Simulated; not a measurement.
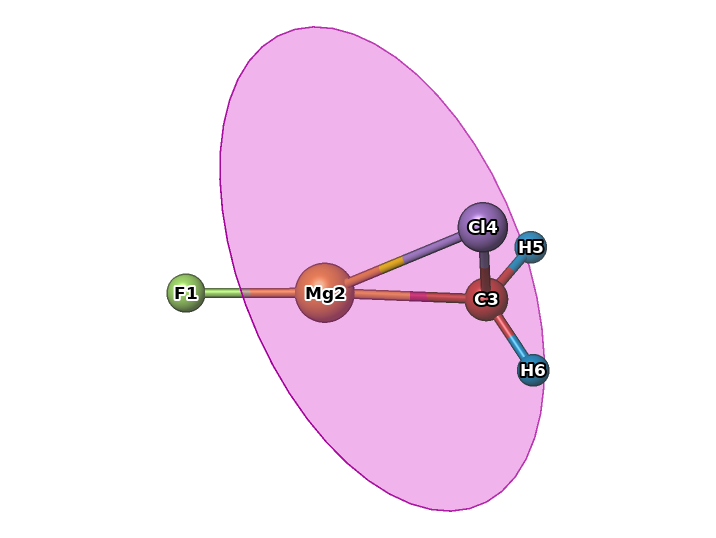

A disc through the centre of mass is drawn in. Atoms fade into the background with distance from the viewer. Computed geometry: PBE-D4/def2-SVP optimisation. No frequency run is at hand to confirm it as a minimum.

Question: Is the plane of the disc a mirror plane of the structure?

Answer: No. The point group is Cs, with 1 mirror plane, and this plane isn't one of its mirror planes.

The calculation behind this (6 atoms in its input) took 11 s of wall time on 2 threads of Arm Neoverse V2. The host was shared, so the time is rough. The program was a development build.
